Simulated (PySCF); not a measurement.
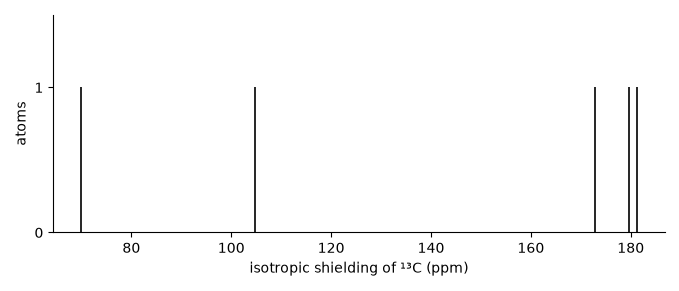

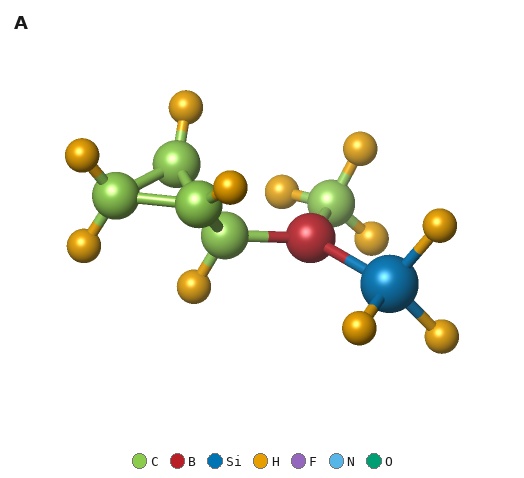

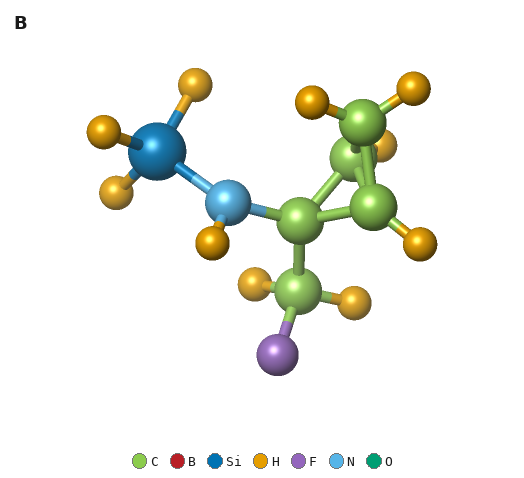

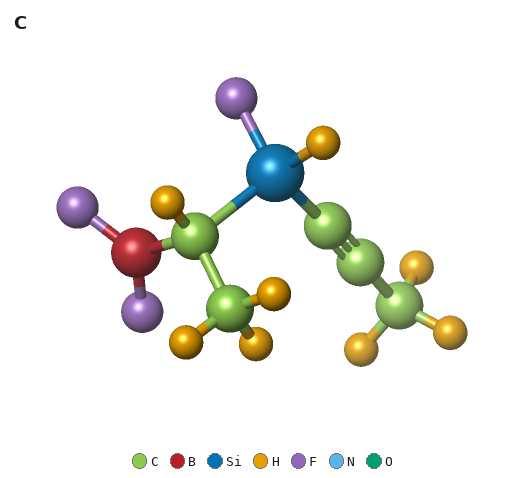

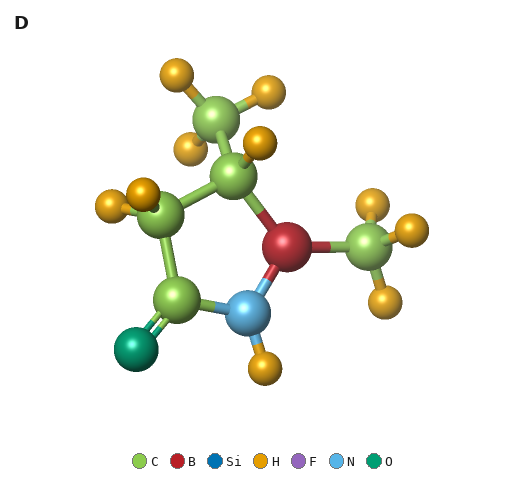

The sticks are computed shieldings of one of the molecules, for one fixed geometry (GFN2-xTB) with near-equal lines merged to their mean. Low shielding means a high chemical shift. Method: GIAO PBE0/pcSseg-1 NMR shielding, non-relativistic, gas phase (PySCF 2.14.0).

Which molecule gives this pattern?

C, `CC#C[Si@@H](F)[C@H](C)B(F)F`. Its 5 C atoms give lines at 69.9, 104.8, 172.9, 179.7, 181.2 ppm.

The geometry is semi-empirical. Around B, Si such bond lengths and angles can be off by a tenth of an ångström or more and by several degrees, and values that hang on the shape move with them.

Cost: 4 timed runs behind this (PBE0/pcSseg-1 NMR shielding; inputs of 18 atoms) needed 49 to 84 s of wall time each, on one thread of Arm Neoverse N1. The hosts were shared with other jobs, which can slow a run.
